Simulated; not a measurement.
# Geometry relaxation of RaBr$_{2}$

- system: RaBr$_{2}$ (R-3m, 3 atoms in the cell)
- method: DFT PBE, scalar-relativistic, plane waves, PAW, no spin polarisation

The structure was built on a prototype by a generator; it need not be a known phase. It belongs to a series of runs on one base structure; here: volume 67.128 Å³/atom.

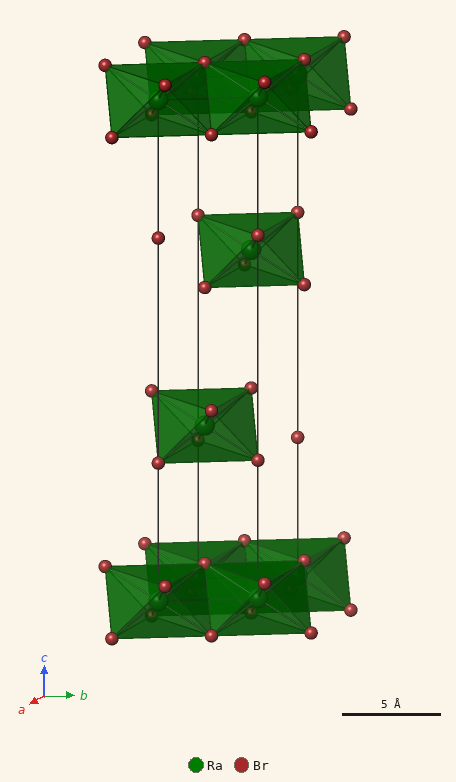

**Figure 1.** The input geometry (polyhedral view of the cell 3 times as large as that of the calculation, set on its symmetry axes, seen slightly off an axis; polyhedra are completed across the faces of the cell).

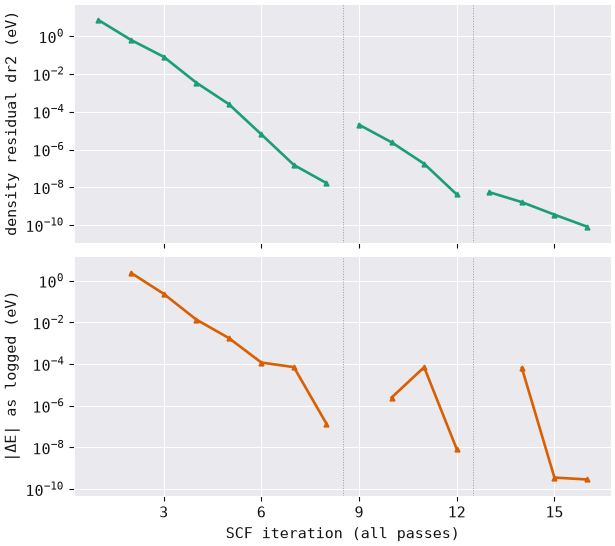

**Figure 2.** Convergence of the self-consistent field: density residual dr2 and size of the energy change against the SCF iteration. The dotted lines part the SCF passes of the relaxation: geometry steps, rejected trials and re-solves on a re-selected basis. The passes take 8, 4 and 4 iterations.

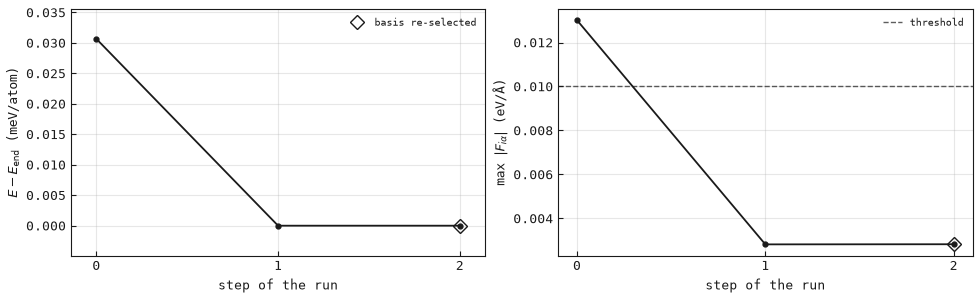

**Figure 3.** Progress of the relaxation, step by step (the first geometry is step 0 here and step 1 in the log). After 1 geometry step the energy has fallen by next to nothing (0.0 meV per atom). Largest force component: 0.013 eV/Å at the start, 0.0028 eV/Å at the end. The pressure goes from 0.02 to −0.01 GPa. The largest moves relative to the cell, 0.005 Å, are those of Br2 and Br3. Ra stays in place. The space group stays R-3m (No. 166). A last SCF at the same geometry on a re-selected plane-wave basis shifts the energy by next to nothing (0.0 meV per atom). (Atoms are counted from 1 in the order of the input.)

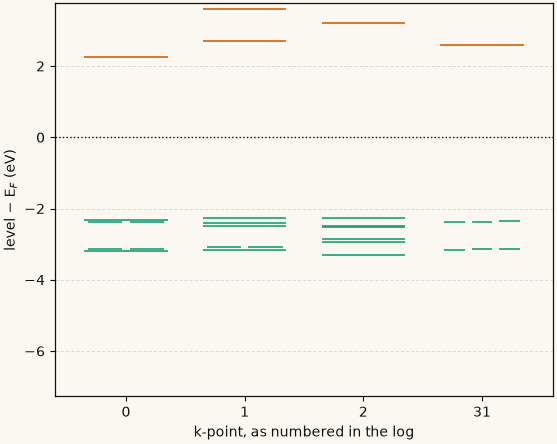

**Figure 4.** Kohn–Sham levels near the Fermi level (dotted) at the few k-points that the log prints; levels within 0.02 eV of each other stand side by side. Among these points the highest filled and lowest empty levels are 4.52 eV apart; the gap on the full mesh, 4.50 eV, has an edge at a point that isn't printed.

These pictures come from the run below.

The input:
```yaml
crystal:
  lattice:
    - [2.5664335568, 1.4817311049, 8.8262444891]
    - [-2.5664335568, 1.4817311049, 8.8262444891]
    - [0.0, -2.9634622097, 8.8262444892]
  atoms:
    - { symbol: Ra, position: [0.0, 0.0, 0.0] }
    - { symbol: Br, position: [0.2755081968, 0.2755081968, 0.2755081968] }
    - { symbol: Br, position: [0.7244918032, 0.7244918032, 0.7244918032] }
basis:
  ecutwfc: 600
  ecutrho_ratio: 5
kpoints:
  mp_grid: { grid: [6, 6, 6] }
hamiltonian:
  xc: pbe
scf:
  occupations: { method: gaussian, width: 0.05 }
output:
  forces: true
  stress: true
  eigenvalues: true
relax:
  f_tol: 0.01
  max_steps: 40
  cell: { stress_tol: 0.1, fix: [volume] }
```

Command:
```bash
dft run input.yaml --threads 2 --pin off --max-ram 3072MiB --backend cpu --events-out ev --progress --plain --runs-dir out
```

Output:
```
basis.fft_grid_basis auto: the FFT boxes are laid along the combinations [[1, 0, -1], [0, 1, -1], [0, 0, 1]] of the cell's own vectors, 5.133, 5.133 and 9.310 Å long. The dense box has 48×48×90 points. Along the cell's own vectors, as sized, it would have 90×90×90, 3.52 times as many. Of the 12 symmetry operations that the crystal satisfies within crystal.symmetry.tolerance (time reversal apart; of a slab, those that keep its plane) the dense box along the cell's own vectors carries 12, and the one as laid loses 8 of those. basis.fft_grid_basis: typed keeps the cell's own vectors: state it where this run's energies or levels are differenced outside the engine with another run's, or held beside a run that keeps those vectors.
Engine: dft, x86_64-unknown-linux-gnu
Pseudopotentials: kind: paw
Pseudopotential: Ra, paw, valence charge 20, recommended cutoff 540 eV (normal), Ra.paw
Pseudopotential: Br, paw, valence charge 7, recommended cutoff 420 eV (normal), Br.paw
Functional definition: PBE
  parameter kappa = 0.804
  parameter beta = 0.06672455060314922
  exchange = pbe_x(kappa = kappa, mu = beta*pi^2/3)
  correlation = pbe_c(beta = beta)
Crystal: 3 atoms, lattice volume = 201.385 Å³
Basis set: ecut = 600 eV, 6743 PW (Γ), FFT grids on a1−a3, a2−a3, a3, exchange–correlation on 96×96×180 points (8 copies of the dense FFT grid, shifted against one another)
Bands: 21, of which v1, the nominal top of the filled ones, is band 17 counted from 1 (16 counted from 0)
Symmetry: 12 space group operations
Space group: R-3m (ITA 166), of the structure as read, at distance tolerance 5.9e-5 Å
k-points: 32 of 216
Non-local potential: Ra, projectors of the file, l = 0: 3, l = 1: 3, l = 2: 3, l = 3: 3
Non-local potential: Br, projectors of the file, l = 0: 2, l = 1: 2, l = 2: 2
PAW form: soft (Blöchl's): semilocal exchange-correlation on the pseudo side does not see the compensation charge
PAW one-centre angular grid: Ra, 590 points (default); XC on 64 Gauss nodes
PAW one-centre angular grid: Br, 110 points (default); XC on 64 Gauss nodes
Initial density: superposition of atomic densities (chi_scale 0.1, normalization cell, long waves kept (reshape's long-wave potential 0.17 eV rms))
Initial wavefunctions: pseudopotential atomic-orbital guess
Functional: x = pbe(κ = 0.804, μ = 0.2195149727645171), c = pbe(β = 0.06672455060314922)
SCF iter   1: F=—  HF=-20933.536116 eV  |F-HF|=—  |Δ(HF+E_count)|=         —  Δρ=3.38e-2  dr2=7.16e0  ethr=3.10e-3  ⟨swp⟩=12.5  Hψ=5347  notcnv=0
preconditioner: auto → Resta (q_TF=auto, 2.028 Å⁻¹)  ε∞=2.3  [insulator: Δε(μ)=3.543 eV  Ē_g=10.684 eV  σ=0.050 eV  W_gap=1.00  n_scr=28 (ndim 8)  ℏωp=12.3 eV  f_vac=0.339  D(μ)=0.00/eV (n_scr^D=0)  ε∞_Penn≈2.3]
SCF iter   2: F=—  HF=-20931.151820 eV  |F-HF|=—  |Δ(HF+E_count)|=    2.38e0  Δρ=1.02e-2  dr2=6.33e-1  ethr=3.10e-3  ⟨swp⟩=5.9  Hψ=2182  notcnv=0
SCF iter   3: F=—  HF=-20930.915193 eV  |F-HF|=—  |Δ(HF+E_count)|=   2.37e-1  Δρ=4.31e-3  dr2=8.16e-2  ethr=1.86e-3  ⟨swp⟩=5.0  Hψ=1465  notcnv=0
SCF iter   4: F=—  HF=-20930.901396 eV  |F-HF|=—  |Δ(HF+E_count)|=   1.38e-2  Δρ=1.11e-3  dr2=3.49e-3  ethr=2.40e-4  ⟨swp⟩=6.0  Hψ=1732  notcnv=0  defer=3
SCF iter   5: F=—  HF=-20930.903184 eV  |F-HF|=—  |Δ(HF+E_count)|=   1.79e-3  Δρ=2.86e-4  dr2=2.55e-4  ethr=1.03e-5  ⟨swp⟩=2.4  Hψ=1087  notcnv=0  defer=1
SCF iter   6: F=—  HF=-20930.903303 eV  |F-HF|=—  |Δ(HF+E_count)|=   1.19e-4  Δρ=5.06e-5  dr2=6.36e-6  ethr=7.51e-7  ⟨swp⟩=2.2  Hψ=1226  notcnv=0  defer=1
SCF iter   7: F=—  HF=-20930.903374 eV  |F-HF|=—  |Δ(HF+E_count)|=   7.15e-5  Δρ=6.05e-6  dr2=1.52e-7  ethr=1.87e-8  ⟨swp⟩=2.1  Hψ=982  notcnv=0  defer=1
SCF iter   8: F=-20930.903374 eV  HF=-20930.903374 eV  |F-HF|=2.17e-8  |Δ(HF+E_count)|=   1.38e-7  Δρ=2.07e-6  dr2=1.67e-8  ethr=2.94e-10  ⟨swp⟩=11.9  Hψ=5103  notcnv=0
SCF 1 converged in 8 iterations: F = -20930.903374 eV  dr2 = 1.67e-8
  greatest PAW one-centre occupation: 0.994 electrons in one spin orbital (limit 2), on the Ra atom at site 0 (counted from 0), in its partial waves of l = 2
relax step   1: F+E_penalty+E_count = -20930.90337416 eV  Δ(F+E_penalty+E_count) = +0.000e0 eV  max|allowed force component| = 1.301e-2 eV/Å  Δτ_max = 0.0000 Å  P = +0.018 GPa  Ω = 201.385 Å³  fix = [volume]  reactions: volume +0.018 GPa  (8 SCF iters, dr2 threshold 1.00e-7 eV, accepted)
Initial density: handed on by an earlier stage of this run
Initial wavefunctions: those handed on with the density
iter 1 solved again at ethr=5.53e-8 eV; its pass at ethr=3.10e-3 eV (dr2=1.88e-5 eV) is discarded
SCF iter   1: F=—  HF=-20930.903397 eV  |F-HF|=—  |Δ(HF+E_count)|=         —  Δρ=8.83e-5  dr2=2.06e-5  ethr=5.53e-8  ⟨swp⟩=3.2  Hψ=4733  notcnv=0
preconditioner: auto → Resta (q_TF=auto, 2.028 Å⁻¹)  ε∞=2.2  [insulator: Δε(μ)=4.499 eV  Ē_g=11.231 eV  σ=0.050 eV  W_gap=1.00  n_scr=28 (ndim 8)  ℏωp=12.3 eV  f_vac=0.407  D(μ)=0.00/eV (n_scr^D=0)  ε∞_Penn≈2.2]
SCF iter   2: F=—  HF=-20930.903395 eV  |F-HF|=—  |Δ(HF+E_count)|=   2.48e-6  Δρ=3.53e-5  dr2=2.41e-6  ethr=5.53e-8  ⟨swp⟩=2.0  Hψ=872  notcnv=0
SCF iter   3: F=—  HF=-20930.903466 eV  |F-HF|=—  |Δ(HF+E_count)|=   7.09e-5  Δρ=9.35e-6  dr2=1.76e-7  ethr=7.07e-9  ⟨swp⟩=2.0  Hψ=883  notcnv=0
SCF iter   4: F=-20930.903466 eV  HF=-20930.903466 eV  |F-HF|=4.77e-10  |Δ(HF+E_count)|=   8.34e-9  Δρ=1.16e-6  dr2=4.17e-9  ethr=3.11e-11  ⟨swp⟩=5.1  Hψ=3658  notcnv=0
SCF 2 converged in 4 iterations: F = -20930.903466 eV  dr2 = 4.17e-9
relax step   2: F+E_penalty+E_count = -20930.90346573 eV  Δ(F+E_penalty+E_count) = -9.157e-5 eV  max|allowed force component| = 2.821e-3 eV/Å  Δτ_max = 0.0049 Å  P = -0.012 GPa  Ω = 201.385 Å³  energy of the carried Pulay correction = +4.722e-18 eV  fix = [volume]  reactions: volume -0.012 GPa  (4 SCF iters, dr2 threshold 1.06e-8 eV, accepted)
Initial wavefunctions: pseudopotential atomic-orbital guess (no wavefunctions were taken with the density)
iter 1 solved again at ethr=2.03e-6 eV; its pass at ethr=3.10e-3 eV (dr2=6.90e-4 eV) is discarded
SCF iter   1: F=—  HF=-20930.903400 eV  |F-HF|=—  |Δ(HF+E_count)|=         —  Δρ=1.46e-6  dr2=5.52e-9  ethr=2.03e-6  ⟨swp⟩=4.0  Hψ=6601  notcnv=0
eigensolver tolerance schedule: the retry pair's looser diagonalisation over-reported the residual by 124930.91 of it (diagonalisation noise at an unbounded share of the residual, at the tolerance the schedule requests for it); recorded, not acted on — ethr = c·dr2/N_el stays at c = 1.0e-1
preconditioner: auto → Resta (q_TF=auto, 2.028 Å⁻¹)  ε∞=2.2  [insulator: Δε(μ)=4.498 eV  Ē_g=11.231 eV  σ=0.050 eV  W_gap=1.00  n_scr=28 (ndim 8)  ℏωp=12.3 eV  f_vac=0.407  D(μ)=0.00/eV (n_scr^D=0)  ε∞_Penn≈2.2  vacuum switching on, ρ_ref=9.1e-3 e/Å³]
SCF iter   2: F=—  HF=-20930.903466 eV  |F-HF|=—  |Δ(HF+E_count)|=   6.56e-5  Δρ=7.95e-7  dr2=1.63e-9  ethr=1.62e-11  ⟨swp⟩=4.8  Hψ=2313  notcnv=0
SCF iter   3: F=—  HF=-20930.903466 eV  |F-HF|=—  |Δ(HF+E_count)|=  3.60e-10  Δρ=3.63e-7  dr2=3.56e-10  ethr=4.80e-12  ⟨swp⟩=2.0  Hψ=864  notcnv=0
SCF iter   4: F=-20930.903466 eV  HF=-20930.903466 eV  |F-HF|=3.64e-12  |Δ(HF+E_count)|=  2.91e-10  Δρ=1.61e-7  dr2=8.23e-11  ethr=1.00e-12  ⟨swp⟩=7.1  Hψ=3210  notcnv=0
SCF 3 converged in 4 iterations: F = -20930.903466 eV  dr2 = 8.23e-11
relax step   3: F+E_penalty+E_count = -20930.90346576 eV  Δ(F+E_penalty+E_count) = -3.660e-8 eV  max|allowed force component| = 2.827e-3 eV/Å  Δτ_max = 0.0000 Å  P = -0.012 GPa  Ω = 201.385 Å³  fix = [volume]  reactions: volume -0.012 GPa  stress off target by 1.22e-2 GPa on what of the cell is left free  SCF on the basis re-selected at this cell (its energy is not comparable with the rows above)  (4 SCF iters)
basis re-selected at this cell: Δ(F+E_penalty+E_count) = -3.660e-8 eV, ΔP = +0.000 GPa vs the last step (what re-selecting the basis moved, of the pressure what is left beyond the Pulay correction that the steps carried, after the strain that the cell walked since its last selection, with what the two solves' SCF thresholds leave and, on support functions, any second-order correction that the steps lacked; it is no measure of the basis error at this ecutwfc). This SCF's stress stands 1.22e-2 GPa from its target on what of the cell is left free (relax.cell.stress_tol is 1.00e-1 GPa) and its largest allowed force component is 2.83e-3 eV/Å (relax.f_tol is 1.00e-2 eV/Å): within both
SCF converged after 4 iterations
Free energy (F): -20930.903466 eV
Harris-Foulkes:  -20930.903466 eV  (|F-HF|=3.64e-12)
Internal energy: -20930.903466 eV  (E = F + TS)
E sigma→0 (E₀):  -20930.903466 eV
Fermi energy:    1.494622 eV
--- Per-component energies (eV) ---
  E_band       = -804.108023
  E_kinetic    = 591.758223
  E_local      = -5824.162093  (includes V_loc(G=0)·N_el)
  E_nonlocal   = 625.649714
  E_hartree    = 2325.199490
  E_xc         = -1128.078062
  E_vxc        = -402.654185  (∫ρ·V_xc dr)
  E_paw        = -15921.568013  (= ΣΔE_a)
  E_vpaw       = -445.098965  (= ΣTr[D̂ρ^β])
  E_aug_tail   = 0.000226  (compensation charges beyond the density's cutoff)
  E_ewald      = -1599.702951
  E_smearing   = -0.000000  (= −TS)
  E_closure    = 0.000000  (closes the sum)
  Σ components = -20930.903466   (vs F -20930.903466, Δ=0.00e0)
--- Forces (eV/Å), atoms counted from 1 ---
  atom   1  Ra    -0.00000000     0.00000000     0.00000000
  atom   2  Br    -0.00000000    -0.00000000    -0.00282689
  atom   3  Br     0.00000000     0.00000000     0.00282689
  max |Σ_I F_I| component: 4.34e-19 eV/Å
--- Stress (GPa, compression-positive) ---
       -0.005893       0.000000      -0.000000
        0.000000      -0.005893      -0.000000
       -0.000000      -0.000000      -0.024251
  P = ⅓ Tr σ = -0.0120 GPa (-0.120 kbar)
--- Band table (eV; the first three rows and the last of 32) ---
  k-point 0: bands = ["-62.1789", "-62.1705", "-62.1705", "-62.1506", "-62.1506", "-28.1364", "-13.0738", "-13.0657", "-9.8413", "-9.8413", "-9.7272", "-1.6883", "-1.6510", "-1.6510", "-0.8779", "-0.8779", "-0.8203", "3.7429", "5.2877", "5.2877", "6.1232"]
  k-point 1: bands = ["-62.1789", "-62.1705", "-62.1705", "-62.1506", "-62.1506", "-28.1350", "-13.1041", "-13.0557", "-9.8586", "-9.8174", "-9.7579", "-1.6771", "-1.5793", "-1.5775", "-1.0068", "-0.9186", "-0.7785", "4.1908", "5.0831", "5.5261", "5.9711"]
  k-point 2: bands = ["-62.1789", "-62.1705", "-62.1705", "-62.1506", "-62.1506", "-28.1321", "-13.1775", "-13.0185", "-9.9160", "-9.8927", "-9.6744", "-1.8075", "-1.4335", "-1.3677", "-1.0378", "-0.9917", "-0.7853", "4.6929", "5.3382", "5.7853", "6.1343"]
  k-point 31: bands = ["-62.1789", "-62.1705", "-62.1705", "-62.1506", "-62.1506", "-28.1364", "-13.0743", "-13.0652", "-9.8413", "-9.8413", "-9.7272", "-1.6602", "-1.6499", "-1.6499", "-0.8794", "-0.8794", "-0.8690", "4.0975", "5.2929", "5.2929", "5.3049"]
--- Relaxed structure (2 steps of the walk, 2 accepted, 1 SCFs on fresh bases) ---
  F+E_penalty+E_count = -20930.90346576 eV   max|allowed force component| = 2.827e-3 eV/Å   (the final SCF, on the basis selected at the relaxed cell)
  cell:  # Å, volume = 201.3848 Å³
    - [2.5670677759826472, 1.482097271607482, 8.821883807876391]
    - [-2.5670677759826472, 1.482097271607482, 8.821883807876391]
    - [8.121304042654351e-35, -2.964194542867302, 8.8218838079348]
  atoms:
    - { symbol: Ra, position: [1.0918973132215104e-20, 1.0918973132215098e-20, 1.0918973134916415e-20] }
    - { symbol: Br, position: [0.27532284203228413, 0.27532284203228413, 0.2753228420322841] }
    - { symbol: Br, position: [0.7246771579677159, 0.7246771579677159, 0.7246771579677158] }
```

Trajectory as extended XYZ (Å, eV, eV/Å), 3 frames, from step=1 to step=3:
```
3
Lattice="2.5664 1.4817 8.8262 -2.5664 1.4817 8.8262 0.0000 -2.9635 8.8262" Properties=species:S:1:pos:R:3:forces:R:3 step=1 energy=-20930.90337 pressure_GPa=0.02
Ra    0.0000    0.0000    0.0000    0.0000   0.0000   0.0000
Br    0.0000    0.0000    7.2951    0.0000   0.0000  -0.0130
Br    0.0000    0.0000   19.1836    0.0000   0.0000   0.0130
3
Lattice="2.5671 1.4821 8.8219 -2.5671 1.4821 8.8219 0.0000 -2.9642 8.8219" Properties=species:S:1:pos:R:3:forces:R:3 step=2 energy=-20930.90347 pressure_GPa=-0.01
Ra    0.0000    0.0000    0.0000    0.0000   0.0000   0.0000
Br    0.0000    0.0000    7.2866    0.0000   0.0000  -0.0028
Br    0.0000    0.0000   19.1791    0.0000   0.0000   0.0028
3
Lattice="2.5671 1.4821 8.8219 -2.5671 1.4821 8.8219 0.0000 -2.9642 8.8219" Properties=species:S:1:pos:R:3:forces:R:3 step=3 energy=-20930.90347 pressure_GPa=-0.01
Ra    0.0000    0.0000    0.0000    0.0000   0.0000   0.0000
Br    0.0000    0.0000    7.2866    0.0000   0.0000  -0.0028
Br    0.0000    0.0000   19.1791    0.0000   0.0000   0.0028
```

Key numbers:

```json
{"quantity": "outcome", "value": "converged"}
{"quantity": "space group (tolerance 0.01 Å)", "value": "R-3m (166)"}
{"quantity": "electrons treated", "value": "34"}
{"quantity": "free energy", "value": "−20930.9035 eV"}
{"quantity": "Fermi energy", "value": "1.495 eV"}
{"quantity": "gap on the k-point mesh", "value": "4.50 eV"}
{"quantity": "pressure", "value": "−0.01 GPa"}
{"quantity": "final volume", "value": "201.38 Å³"}
{"quantity": "largest force (length of the vector) at the end", "value": "0.003 eV/Å"}
{"quantity": "final cell", "value": "a = 9.307 Å, b = 9.307 Å, c = 9.307 Å, α = 32.02°, β = 32.02°, γ = 32.02°"}
{"quantity": "hardware", "value": "2 threads of AMD EPYC (Zen 5), 16 GiB of memory available, shared host"}
{"quantity": "wall time", "value": "7.4 s (CPU time 14 s)"}
{"quantity": "peak memory", "value": "1.1 GiB"}
```

Spin–orbit coupling is left out, which matters for Ra.
